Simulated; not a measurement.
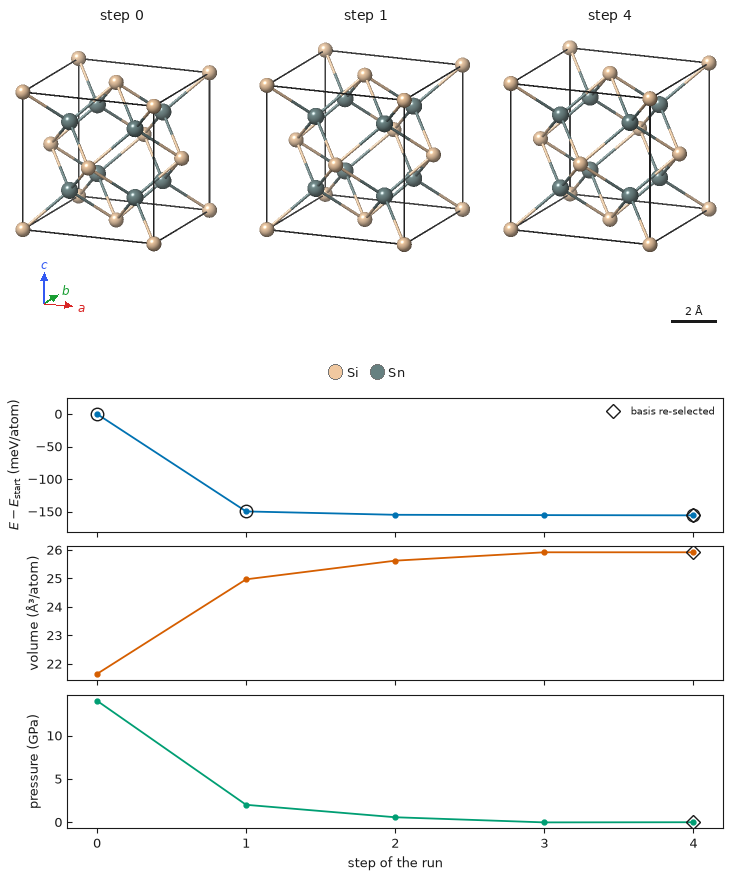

Frames of a relaxation of solid SiSn$_{2}$ (built on the fluorite_225 type) (coarse preliminary run), marked on the history of the run. A ball-and-stick model of the conventional cell (4 times the calculation's cell), seen slightly off an axis. Lengths and directions refer to the drawn axes.

Case: fluorite type (Fm-3m, No. 225).

Level of theory: DFT r2SCAN, scalar-relativistic, plane waves, PAW.

Input file:
```yaml
crystal:
  lattice:
    - [0.0, 3.1901399512, 3.1901399512]
    - [3.1901399512, 0.0, 3.1901399512]
    - [3.1901399512, 3.1901399512, 0.0]
  atoms:
    - { symbol: Si, position: [0.0, 0.0, 0.0] }
    - { symbol: Sn, position: [0.25, 0.25, 0.25] }
    - { symbol: Sn, position: [0.75, 0.75, 0.75] }
basis:
  ecutwfc: 500
kpoints:
  mp_grid: { grid: [6, 6, 6] }
hamiltonian:
  xc: r2scan
scf:
  occupations: { method: gaussian, width: 0.1 }
  lower_state_search: "off"
output:
  forces: true
  stress: true
  eigenvalues: true
relax:
  adjacent_minimum: "off"
  f_tol: 0.04
  max_steps: 70
  cell: { stress_tol: 0.4 }
```

Run as
```bash
dft run input.yaml --threads 1 --pin off --max-ram 2560MiB --backend cpu --events-out ev --progress --plain --runs-dir out
```

What happens along the run?

The energy falls by 156 meV per atom in 3 accepted moves (4 points after the start). All forces vanish by symmetry, so only the cell relaxes. The pressure goes from 14.03 to −0.01 GPa. At 1 point the geometry stayed and the basis and grid were re-selected for the new cell (energy shift of 0.4 meV per atom at most each time). No atom moves by more than 0.005 Å relative to the cell. The volume changes by +19.7 %, with a = b = c 6.380 → 6.775 Å (+6.2 %). Some distances before and after: Si1–Sn2 2.763 → 2.934 Å. The space group stays Fm-3m (No. 225). Energy changes below include the shifts from bases selected anew. From step 0 to 1: volume +15.3 %, energy −150 meV per atom. From step 1 to 4: volume +3.8 %, energy −6.0 meV per atom.

| step | E − E(0), meV/atom | pressure, GPa | volume, Å³/atom | note |
| --- | --- | --- | --- | --- |
| 0 | 0.00 | 14.03 | 21.644 |  |
| 1 | -149.73 | 2.01 | 24.966 |  |
| 2 | -154.90 | 0.57 | 25.622 |  |
| 3 | -155.39 | -0.03 | 25.916 |  |
| 4 | -155.76 | -0.01 | 25.916 | same geometry, new basis |

Run time: the r2SCAN cell relaxation behind this (3 atoms in its input) needed 22 s on one thread of Arm Neoverse V2, with a peak memory of 0.54 GiB. The host was shared, and the program was a development build.
